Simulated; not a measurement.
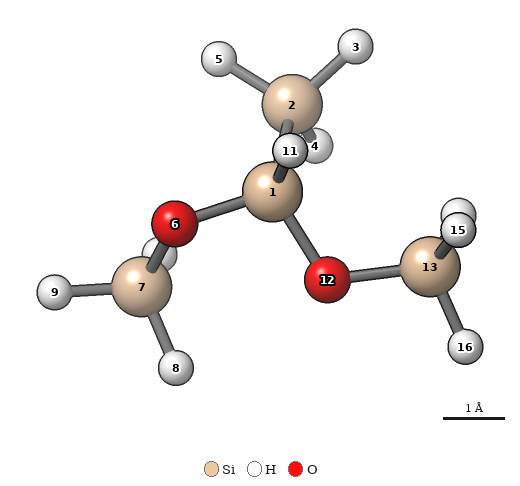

*The input geometry (ball-and-stick view, seen at a tilt; atoms are numbered from 1 in the order of the input).*

## Molecular dynamics of Si4H10O2 (part 1 of 2)

Si4H10O2, computed with RKS PBE-D4/STO-3G.

One setting was made poor on purpose. It belongs to a series of runs on one base structure; here: dynamics from the start. Figures and captions count atoms from 1; the log counts them from 0 in places.

### The input
```yaml
crystal:
  periodic: [false, false, false]
  atoms:
    - { symbol: Si, position_ang: [-0.10039, -0.340364, 0.023813] }
    - { symbol: Si, position_ang: [0.296844, -0.054222, 2.263373] }
    - { symbol: H, position_ang: [-0.916163, 0.357059, 2.955891] }
    - { symbol: H, position_ang: [0.777548, -1.269348, 2.905073] }
    - { symbol: H, position_ang: [1.297323, 0.981145, 2.480973] }
    - { symbol: O, position_ang: [1.232962, 0.047913, -0.979881] }
    - { symbol: Si, position_ang: [2.561283, -1.03996, -0.849165] }
    - { symbol: H, position_ang: [2.311904, -2.330338, -1.490745] }
    - { symbol: H, position_ang: [3.672298, -0.38909, -1.529951] }
    - { symbol: H, position_ang: [2.934563, -1.296113, 0.543943] }
    - { symbol: H, position_ang: [-1.15581, 0.583124, -0.413464] }
    - { symbol: O, position_ang: [-0.485321, -1.969174, -0.392068] }
    - { symbol: Si, position_ang: [-1.938504, -2.558675, 0.304806] }
    - { symbol: H, position_ang: [-1.892519, -2.548881, 1.768497] }
    - { symbol: H, position_ang: [-3.110929, -1.780244, -0.098693] }
    - { symbol: H, position_ang: [-2.087789, -3.930431, -0.159802] }
basis:
  gaussian: { orbitals: STO-3G }
hamiltonian:
  xc: pbe
  dispersion: d4
md:
  timestep: 1.0
  n_steps: 166
  ensemble: nvt_langevin
  temperature: 300.0
  initial_velocities: maxwell_boltzmann
  seed: 562914
  friction: 0.5
```

Machine: 1 thread of Arm Neoverse V1, 24 GiB of memory available, shared host.

Run as:
```bash
dft run input.yaml --threads 1 --pin off --max-ram 2048MiB --backend cpu --events-out ev --progress --plain --runs-dir out
```

### What the program printed
```
Engine: dft, aarch64-unknown-linux-gnu
Functional definition: PBE
  parameter kappa = 0.804
  parameter beta = 0.06672455060314922
  exchange = pbe_x(kappa = kappa, mu = beta*pi^2/3)
  correlation = pbe_c(beta = beta)
748 factors; integrals over basis functions are off by at most 1.3e-5 eV
mean field evaluation 1: about -35318.6367 eV, gradient 4.4e1 eV
mean field evaluation 2: about -35298.3136 eV, gradient 9.8e1 eV
mean field evaluation 4: about -35325.0113 eV, gradient 4.1e0 eV
mean field evaluation 8: about -35324.9889 eV, gradient 3.1e-1 eV
mean field evaluation 16: about -35324.9893 eV, gradient 2.1e-5 eV
mean field -35324.98929475 eV, -1298.1694124442 hartree, gradient 2.1e-5 eV, S^2 0.000000; 0 other end points of the search recorded, 0 dependent functions left out
the calculation of the forces begins
reference -35324.98932292 eV, -1298.1694134796 hartree; 41, 41 occupied and 15, 15 virtual orbitals, 748 factors
md step     0: t =     0.00 fs  T =   281.2 K  F+E_penalty+E_count = -35325.46278694 eV  E_kin = 0.581670 eV  (24 SCF iters)
these checks for a lower state are left out or cut short: starts, cluster_reference, orbital_swaps, neighbouring_geometries, increment
748 factors; integrals over basis functions are off by at most 1.3e-5 eV
mean field -35324.96452237 eV, -1298.1685020762 hartree, gradient 8.1e-5 eV, S^2 0.000000; 0 other end points of the search recorded, 0 dependent functions left out
the calculation of the forces begins
reference -35324.96455063 eV, -1298.1685031147 hartree; 41, 41 occupied and 15, 15 virtual orbitals, 748 factors
md step     1: t =     1.00 fs  T =   207.3 K  F+E_penalty+E_count = -35325.43724578 eV  E_kin = 0.428784 eV  (23 SCF iters, 3 dispersion substeps)
[... from here on the SCF iterations and repeated set-up lines of each step are left out, up to the last step ...]
md step     2: t =     2.00 fs  T =   330.4 K  F+E_penalty+E_count = -35325.38062510 eV  E_kin = 0.683239 eV  (23 SCF iters, 3 dispersion substeps)
md step     3: t =     3.00 fs  T =   229.0 K  F+E_penalty+E_count = -35325.32730507 eV  E_kin = 0.473589 eV  (23 SCF iters, 3 dispersion substeps)
md step     4: t =     4.00 fs  T =   192.1 K  F+E_penalty+E_count = -35325.30825887 eV  E_kin = 0.397245 eV  (23 SCF iters, 3 dispersion substeps)
md step     5: t =     5.00 fs  T =   276.6 K  F+E_penalty+E_count = -35325.29094624 eV  E_kin = 0.572101 eV  (23 SCF iters, 3 dispersion substeps)
md step     6: t =     6.00 fs  T =   299.0 K  F+E_penalty+E_count = -35325.25158393 eV  E_kin = 0.618396 eV  (23 SCF iters, 3 dispersion substeps)
md step     7: t =     7.00 fs  T =   213.0 K  F+E_penalty+E_count = -35325.19550098 eV  E_kin = 0.440566 eV  (23 SCF iters, 3 dispersion substeps)
md step     8: t =     8.00 fs  T =   299.8 K  F+E_penalty+E_count = -35325.16432142 eV  E_kin = 0.619971 eV  (23 SCF iters, 3 dispersion substeps)
md step     9: t =     9.00 fs  T =   221.3 K  F+E_penalty+E_count = -35325.18800720 eV  E_kin = 0.457669 eV  (23 SCF iters, 3 dispersion substeps)
md step    10: t =    10.00 fs  T =   279.5 K  F+E_penalty+E_count = -35325.19957384 eV  E_kin = 0.577991 eV  (23 SCF iters, 3 dispersion substeps)
md step    11: t =    11.00 fs  T =   267.2 K  F+E_penalty+E_count = -35325.18615926 eV  E_kin = 0.552706 eV  (23 SCF iters, 3 dispersion substeps)
md step    12: t =    12.00 fs  T =   292.8 K  F+E_penalty+E_count = -35325.17496268 eV  E_kin = 0.605523 eV  (23 SCF iters, 3 dispersion substeps)
md step    13: t =    13.00 fs  T =   385.0 K  F+E_penalty+E_count = -35325.15703773 eV  E_kin = 0.796174 eV  (23 SCF iters, 3 dispersion substeps)
md step    14: t =    14.00 fs  T =   415.7 K  F+E_penalty+E_count = -35325.08271629 eV  E_kin = 0.859772 eV  (23 SCF iters, 3 dispersion substeps)
md step    15: t =    15.00 fs  T =   250.6 K  F+E_penalty+E_count = -35325.03102458 eV  E_kin = 0.518366 eV  (22 SCF iters, 3 dispersion substeps)
md step    16: t =    16.00 fs  T =   249.4 K  F+E_penalty+E_count = -35325.06727717 eV  E_kin = 0.515818 eV  (23 SCF iters, 3 dispersion substeps)
md step    17: t =    17.00 fs  T =   219.0 K  F+E_penalty+E_count = -35325.12219271 eV  E_kin = 0.452971 eV  (23 SCF iters, 3 dispersion substeps)
md step    18: t =    18.00 fs  T =   210.3 K  F+E_penalty+E_count = -35325.12929751 eV  E_kin = 0.434892 eV  (23 SCF iters, 3 dispersion substeps)
md step    19: t =    19.00 fs  T =   167.4 K  F+E_penalty+E_count = -35325.10489149 eV  E_kin = 0.346190 eV  (23 SCF iters, 3 dispersion substeps)
md step    20: t =    20.00 fs  T =   191.1 K  F+E_penalty+E_count = -35325.11443312 eV  E_kin = 0.395141 eV  (25 SCF iters, 3 dispersion substeps)
md step    21: t =    21.00 fs  T =   268.1 K  F+E_penalty+E_count = -35325.16045740 eV  E_kin = 0.554372 eV  (23 SCF iters, 3 dispersion substeps)
md step    22: t =    22.00 fs  T =   261.4 K  F+E_penalty+E_count = -35325.19907960 eV  E_kin = 0.540555 eV  (25 SCF iters, 3 dispersion substeps)
md step    23: t =    23.00 fs  T =   245.6 K  F+E_penalty+E_count = -35325.22205042 eV  E_kin = 0.507937 eV  (25 SCF iters, 3 dispersion substeps)
md step    24: t =    24.00 fs  T =   347.1 K  F+E_penalty+E_count = -35325.22679550 eV  E_kin = 0.717792 eV  (26 SCF iters, 3 dispersion substeps)
md step    25: t =    25.00 fs  T =   353.3 K  F+E_penalty+E_count = -35325.22588544 eV  E_kin = 0.730740 eV  (27 SCF iters, 3 dispersion substeps)
md step    26: t =    26.00 fs  T =   334.1 K  F+E_penalty+E_count = -35325.17343164 eV  E_kin = 0.691069 eV  (26 SCF iters, 3 dispersion substeps)
md step    27: t =    27.00 fs  T =   293.8 K  F+E_penalty+E_count = -35325.11166606 eV  E_kin = 0.607680 eV  (26 SCF iters, 3 dispersion substeps)
md step    28: t =    28.00 fs  T =   318.5 K  F+E_penalty+E_count = -35325.07201223 eV  E_kin = 0.658734 eV  (25 SCF iters, 3 dispersion substeps)
md step    29: t =    29.00 fs  T =   257.9 K  F+E_penalty+E_count = -35325.05509285 eV  E_kin = 0.533370 eV  (25 SCF iters, 3 dispersion substeps)
md step    30: t =    30.00 fs  T =   341.4 K  F+E_penalty+E_count = -35325.04160816 eV  E_kin = 0.705967 eV  (25 SCF iters, 3 dispersion substeps)
md step    31: t =    31.00 fs  T =   279.9 K  F+E_penalty+E_count = -35324.99603964 eV  E_kin = 0.578862 eV  (26 SCF iters, 3 dispersion substeps)
md step    32: t =    32.00 fs  T =   213.4 K  F+E_penalty+E_count = -35324.91830389 eV  E_kin = 0.441333 eV  (26 SCF iters, 3 dispersion substeps)
md step    33: t =    33.00 fs  T =   244.1 K  F+E_penalty+E_count = -35324.88298762 eV  E_kin = 0.504938 eV  (26 SCF iters, 3 dispersion substeps)
md step    34: t =    34.00 fs  T =   213.2 K  F+E_penalty+E_count = -35324.92314083 eV  E_kin = 0.440930 eV  (27 SCF iters, 3 dispersion substeps)
md step    35: t =    35.00 fs  T =   289.0 K  F+E_penalty+E_count = -35324.97284085 eV  E_kin = 0.597780 eV  (27 SCF iters, 3 dispersion substeps)
md step    36: t =    36.00 fs  T =   246.3 K  F+E_penalty+E_count = -35325.01109475 eV  E_kin = 0.509326 eV  (25 SCF iters, 3 dispersion substeps)
md step    37: t =    37.00 fs  T =   284.5 K  F+E_penalty+E_count = -35325.06201654 eV  E_kin = 0.588338 eV  (23 SCF iters, 3 dispersion substeps)
md step    38: t =    38.00 fs  T =   220.1 K  F+E_penalty+E_count = -35325.10392406 eV  E_kin = 0.455114 eV  (23 SCF iters, 3 dispersion substeps)
md step    39: t =    39.00 fs  T =   183.6 K  F+E_penalty+E_count = -35325.12193151 eV  E_kin = 0.379716 eV  (26 SCF iters, 3 dispersion substeps)
md step    40: t =    40.00 fs  T =   341.1 K  F+E_penalty+E_count = -35325.15130188 eV  E_kin = 0.705538 eV  (25 SCF iters, 3 dispersion substeps)
md step    41: t =    41.00 fs  T =   242.0 K  F+E_penalty+E_count = -35325.14838754 eV  E_kin = 0.500594 eV  (23 SCF iters, 3 dispersion substeps)
md step    42: t =    42.00 fs  T =   319.6 K  F+E_penalty+E_count = -35325.12687967 eV  E_kin = 0.661067 eV  (26 SCF iters, 3 dispersion substeps)
md step    43: t =    43.00 fs  T =   324.4 K  F+E_penalty+E_count = -35325.09820699 eV  E_kin = 0.670878 eV  (26 SCF iters, 3 dispersion substeps)
md step    44: t =    44.00 fs  T =   295.4 K  F+E_penalty+E_count = -35325.09878295 eV  E_kin = 0.610934 eV  (26 SCF iters, 3 dispersion substeps)
md step    45: t =    45.00 fs  T =   240.7 K  F+E_penalty+E_count = -35325.09809381 eV  E_kin = 0.497787 eV  (26 SCF iters, 3 dispersion substeps)
md step    46: t =    46.00 fs  T =   174.8 K  F+E_penalty+E_count = -35325.07206765 eV  E_kin = 0.361538 eV  (27 SCF iters, 3 dispersion substeps)
md step    47: t =    47.00 fs  T =   251.2 K  F+E_penalty+E_count = -35325.02589138 eV  E_kin = 0.519622 eV  (26 SCF iters, 3 dispersion substeps)
md step    48: t =    48.00 fs  T =   312.5 K  F+E_penalty+E_count = -35325.02782341 eV  E_kin = 0.646240 eV  (26 SCF iters, 3 dispersion substeps)
md step    49: t =    49.00 fs  T =   374.1 K  F+E_penalty+E_count = -35325.05859847 eV  E_kin = 0.773728 eV  (26 SCF iters, 3 dispersion substeps)
md step    50: t =    50.00 fs  T =   313.1 K  F+E_penalty+E_count = -35325.05332385 eV  E_kin = 0.647467 eV  (28 SCF iters, 3 dispersion substeps)
md step    51: t =    51.00 fs  T =   244.4 K  F+E_penalty+E_count = -35324.99343037 eV  E_kin = 0.505419 eV  (27 SCF iters, 3 dispersion substeps)
md step    52: t =    52.00 fs  T =   247.0 K  F+E_penalty+E_count = -35324.94746335 eV  E_kin = 0.510814 eV  (27 SCF iters, 3 dispersion substeps)
md step    53: t =    53.00 fs  T =   310.0 K  F+E_penalty+E_count = -35325.00075390 eV  E_kin = 0.641144 eV  (25 SCF iters, 3 dispersion substeps)
md step    54: t =    54.00 fs  T =   324.4 K  F+E_penalty+E_count = -35325.07648581 eV  E_kin = 0.670960 eV  (23 SCF iters, 3 dispersion substeps)
md step    55: t =    55.00 fs  T =   276.4 K  F+E_penalty+E_count = -35325.11365592 eV  E_kin = 0.571591 eV  (23 SCF iters, 3 dispersion substeps)
md step    56: t =    56.00 fs  T =   226.8 K  F+E_penalty+E_count = -35325.11561247 eV  E_kin = 0.469010 eV  (23 SCF iters, 3 dispersion substeps)
md step    57: t =    57.00 fs  T =   294.9 K  F+E_penalty+E_count = -35325.10028468 eV  E_kin = 0.609963 eV  (23 SCF iters, 3 dispersion substeps)
md step    58: t =    58.00 fs  T =   428.5 K  F+E_penalty+E_count = -35325.09632232 eV  E_kin = 0.886233 eV  (23 SCF iters, 3 dispersion substeps)
md step    59: t =    59.00 fs  T =   354.6 K  F+E_penalty+E_count = -35325.07712525 eV  E_kin = 0.733277 eV  (23 SCF iters, 3 dispersion substeps)
md step    60: t =    60.00 fs  T =   398.8 K  F+E_penalty+E_count = -35325.04180541 eV  E_kin = 0.824714 eV  (25 SCF iters, 3 dispersion substeps)
md step    61: t =    61.00 fs  T =   232.7 K  F+E_penalty+E_count = -35325.00380650 eV  E_kin = 0.481312 eV  (23 SCF iters, 3 dispersion substeps)
md step    62: t =    62.00 fs  T =   274.2 K  F+E_penalty+E_count = -35324.98782447 eV  E_kin = 0.567157 eV  (23 SCF iters, 3 dispersion substeps)
md step    63: t =    63.00 fs  T =   320.7 K  F+E_penalty+E_count = -35324.97163710 eV  E_kin = 0.663232 eV  (23 SCF iters, 3 dispersion substeps)
md step    64: t =    64.00 fs  T =   361.3 K  F+E_penalty+E_count = -35324.87872481 eV  E_kin = 0.747215 eV  (23 SCF iters, 3 dispersion substeps)
md step    65: t =    65.00 fs  T =   193.3 K  F+E_penalty+E_count = -35324.79450630 eV  E_kin = 0.399809 eV  (23 SCF iters, 3 dispersion substeps)
md step    66: t =    66.00 fs  T =   370.2 K  F+E_penalty+E_count = -35324.88905212 eV  E_kin = 0.765690 eV  (23 SCF iters, 3 dispersion substeps)
md step    67: t =    67.00 fs  T =   261.1 K  F+E_penalty+E_count = -35324.98457138 eV  E_kin = 0.540073 eV  (23 SCF iters, 3 dispersion substeps)
md step    68: t =    68.00 fs  T =   297.7 K  F+E_penalty+E_count = -35325.03707584 eV  E_kin = 0.615602 eV  (23 SCF iters, 3 dispersion substeps)
md step    69: t =    69.00 fs  T =   383.6 K  F+E_penalty+E_count = -35325.04920891 eV  E_kin = 0.793264 eV  (23 SCF iters, 3 dispersion substeps)
md step    70: t =    70.00 fs  T =   278.0 K  F+E_penalty+E_count = -35325.02905462 eV  E_kin = 0.574924 eV  (23 SCF iters, 3 dispersion substeps)
md step    71: t =    71.00 fs  T =   291.0 K  F+E_penalty+E_count = -35325.03149185 eV  E_kin = 0.601803 eV  (23 SCF iters, 3 dispersion substeps)
md step    72: t =    72.00 fs  T =   253.2 K  F+E_penalty+E_count = -35325.03177966 eV  E_kin = 0.523665 eV  (25 SCF iters, 3 dispersion substeps)
md step    73: t =    73.00 fs  T =   223.4 K  F+E_penalty+E_count = -35325.00020302 eV  E_kin = 0.461966 eV  (25 SCF iters, 3 dispersion substeps)
md step    74: t =    74.00 fs  T =   273.1 K  F+E_penalty+E_count = -35324.99747992 eV  E_kin = 0.564733 eV  (25 SCF iters, 3 dispersion substeps)
md step    75: t =    75.00 fs  T =   301.7 K  F+E_penalty+E_count = -35325.04607050 eV  E_kin = 0.623978 eV  (23 SCF iters, 3 dispersion substeps)
md step    76: t =    76.00 fs  T =   284.4 K  F+E_penalty+E_count = -35325.07506375 eV  E_kin = 0.588096 eV  (23 SCF iters, 3 dispersion substeps)
md step    77: t =    77.00 fs  T =   229.5 K  F+E_penalty+E_count = -35325.04252194 eV  E_kin = 0.474599 eV  (23 SCF iters, 3 dispersion substeps)
md step    78: t =    78.00 fs  T =   180.2 K  F+E_penalty+E_count = -35325.00829189 eV  E_kin = 0.372711 eV  (23 SCF iters, 3 dispersion substeps)
md step    79: t =    79.00 fs  T =   240.1 K  F+E_penalty+E_count = -35325.00343821 eV  E_kin = 0.496571 eV  (23 SCF iters, 3 dispersion substeps)
md step    80: t =    80.00 fs  T =   228.3 K  F+E_penalty+E_count = -35325.04283961 eV  E_kin = 0.472118 eV  (23 SCF iters, 3 dispersion substeps)
md step    81: t =    81.00 fs  T =   217.0 K  F+E_penalty+E_count = -35325.09654549 eV  E_kin = 0.448858 eV  (23 SCF iters, 3 dispersion substeps)
md step    82: t =    82.00 fs  T =   182.0 K  F+E_penalty+E_count = -35325.12859664 eV  E_kin = 0.376380 eV  (24 SCF iters, 3 dispersion substeps)
md step    83: t =    83.00 fs  T =   296.8 K  F+E_penalty+E_count = -35325.11602218 eV  E_kin = 0.613804 eV  (23 SCF iters, 3 dispersion substeps)
md step    84: t =    84.00 fs  T =   352.5 K  F+E_penalty+E_count = -35325.10428315 eV  E_kin = 0.729036 eV  (23 SCF iters, 3 dispersion substeps)
md step    85: t =    85.00 fs  T =   297.7 K  F+E_penalty+E_count = -35325.10486547 eV  E_kin = 0.615682 eV  (25 SCF iters, 3 dispersion substeps)
md step    86: t =    86.00 fs  T =   315.9 K  F+E_penalty+E_count = -35325.08068302 eV  E_kin = 0.653399 eV  (25 SCF iters, 3 dispersion substeps)
md step    87: t =    87.00 fs  T =   246.6 K  F+E_penalty+E_count = -35325.10864270 eV  E_kin = 0.509909 eV  (25 SCF iters, 3 dispersion substeps)
md step    88: t =    88.00 fs  T =   320.6 K  F+E_penalty+E_count = -35325.15550367 eV  E_kin = 0.663094 eV  (25 SCF iters, 3 dispersion substeps)
md step    89: t =    89.00 fs  T =   217.1 K  F+E_penalty+E_count = -35325.13189675 eV  E_kin = 0.449025 eV  (25 SCF iters, 3 dispersion substeps)
md step    90: t =    90.00 fs  T =   324.5 K  F+E_penalty+E_count = -35325.07595761 eV  E_kin = 0.671118 eV  (25 SCF iters, 3 dispersion substeps)
md step    91: t =    91.00 fs  T =   319.8 K  F+E_penalty+E_count = -35325.03971276 eV  E_kin = 0.661389 eV  (26 SCF iters, 3 dispersion substeps)
md step    92: t =    92.00 fs  T =   272.6 K  F+E_penalty+E_count = -35325.03194015 eV  E_kin = 0.563789 eV  (25 SCF iters, 3 dispersion substeps)
md step    93: t =    93.00 fs  T =   256.4 K  F+E_penalty+E_count = -35325.04583436 eV  E_kin = 0.530268 eV  (25 SCF iters, 3 dispersion substeps)
md step    94: t =    94.00 fs  T =   242.7 K  F+E_penalty+E_count = -35325.09519924 eV  E_kin = 0.501930 eV  (25 SCF iters, 3 dispersion substeps)
md step    95: t =    95.00 fs  T =   207.6 K  F+E_penalty+E_count = -35325.11608122 eV  E_kin = 0.429268 eV  (23 SCF iters, 3 dispersion substeps)
md step    96: t =    96.00 fs  T =   242.7 K  F+E_penalty+E_count = -35325.14471338 eV  E_kin = 0.501934 eV  (23 SCF iters, 3 dispersion substeps)
md step    97: t =    97.00 fs  T =   316.0 K  F+E_penalty+E_count = -35325.18352235 eV  E_kin = 0.653467 eV  (23 SCF iters, 3 dispersion substeps)
md step    98: t =    98.00 fs  T =   202.4 K  F+E_penalty+E_count = -35325.18063967 eV  E_kin = 0.418601 eV  (25 SCF iters, 3 dispersion substeps)
md step    99: t =    99.00 fs  T =   213.8 K  F+E_penalty+E_count = -35325.17745720 eV  E_kin = 0.442109 eV  (25 SCF iters, 3 dispersion substeps)
md step   100: t =   100.00 fs  T =   241.1 K  F+E_penalty+E_count = -35325.16568526 eV  E_kin = 0.498630 eV  (25 SCF iters, 3 dispersion substeps)
md step   101: t =   101.00 fs  T =   269.7 K  F+E_penalty+E_count = -35325.13177177 eV  E_kin = 0.557768 eV  (23 SCF iters, 3 dispersion substeps)
md step   102: t =   102.00 fs  T =   386.5 K  F+E_penalty+E_count = -35325.09805096 eV  E_kin = 0.799389 eV  (26 SCF iters, 3 dispersion substeps)
md step   103: t =   103.00 fs  T =   274.9 K  F+E_penalty+E_count = -35325.04180431 eV  E_kin = 0.568506 eV  (23 SCF iters, 3 dispersion substeps)
md step   104: t =   104.00 fs  T =   303.0 K  F+E_penalty+E_count = -35324.98890438 eV  E_kin = 0.626707 eV  (23 SCF iters, 3 dispersion substeps)
md step   105: t =   105.00 fs  T =   233.8 K  F+E_penalty+E_count = -35324.95387624 eV  E_kin = 0.483628 eV  (23 SCF iters, 3 dispersion substeps)
md step   106: t =   106.00 fs  T =   293.0 K  F+E_penalty+E_count = -35324.93376299 eV  E_kin = 0.605942 eV  (25 SCF iters, 3 dispersion substeps)
md step   107: t =   107.00 fs  T =   254.4 K  F+E_penalty+E_count = -35324.89760542 eV  E_kin = 0.526047 eV  (26 SCF iters, 3 dispersion substeps)
md step   108: t =   108.00 fs  T =   302.7 K  F+E_penalty+E_count = -35324.82429624 eV  E_kin = 0.625992 eV  (26 SCF iters, 3 dispersion substeps)
md step   109: t =   109.00 fs  T =   321.8 K  F+E_penalty+E_count = -35324.78862822 eV  E_kin = 0.665554 eV  (26 SCF iters, 3 dispersion substeps)
md step   110: t =   110.00 fs  T =   265.4 K  F+E_penalty+E_count = -35324.84787520 eV  E_kin = 0.548831 eV  (26 SCF iters, 3 dispersion substeps)
md step   111: t =   111.00 fs  T =   371.0 K  F+E_penalty+E_count = -35324.95318990 eV  E_kin = 0.767194 eV  (25 SCF iters, 3 dispersion substeps)
md step   112: t =   112.00 fs  T =   328.1 K  F+E_penalty+E_count = -35324.96804890 eV  E_kin = 0.678633 eV  (25 SCF iters, 3 dispersion substeps)
md step   113: t =   113.00 fs  T =   310.5 K  F+E_penalty+E_count = -35324.98251584 eV  E_kin = 0.642174 eV  (23 SCF iters, 3 dispersion substeps)
md step   114: t =   114.00 fs  T =   258.6 K  F+E_penalty+E_count = -35325.00756452 eV  E_kin = 0.534848 eV  (23 SCF iters, 3 dispersion substeps)
md step   115: t =   115.00 fs  T =   253.7 K  F+E_penalty+E_count = -35325.00817334 eV  E_kin = 0.524723 eV  (25 SCF iters, 3 dispersion substeps)
md step   116: t =   116.00 fs  T =   268.7 K  F+E_penalty+E_count = -35324.99208382 eV  E_kin = 0.555808 eV  (25 SCF iters, 3 dispersion substeps)
md step   117: t =   117.00 fs  T =   244.9 K  F+E_penalty+E_count = -35324.96722344 eV  E_kin = 0.506581 eV  (25 SCF iters, 3 dispersion substeps)
md step   118: t =   118.00 fs  T =   208.1 K  F+E_penalty+E_count = -35324.95378527 eV  E_kin = 0.430313 eV  (25 SCF iters, 3 dispersion substeps)
md step   119: t =   119.00 fs  T =   298.2 K  F+E_penalty+E_count = -35324.97082511 eV  E_kin = 0.616811 eV  (23 SCF iters, 3 dispersion substeps)
md step   120: t =   120.00 fs  T =   246.7 K  F+E_penalty+E_count = -35325.00589412 eV  E_kin = 0.510201 eV  (23 SCF iters, 3 dispersion substeps)
md step   121: t =   121.00 fs  T =   235.0 K  F+E_penalty+E_count = -35325.02092305 eV  E_kin = 0.486095 eV  (23 SCF iters, 3 dispersion substeps)
md step   122: t =   122.00 fs  T =   262.0 K  F+E_penalty+E_count = -35325.01921630 eV  E_kin = 0.541869 eV  (23 SCF iters, 3 dispersion substeps)
```

The PBE-D4/STO-3G dynamics run behind this (16 atoms in its input) took 13 min of wall time on one thread of Arm Neoverse V1. The machine was shared, so the time is rough. The program was a development build.
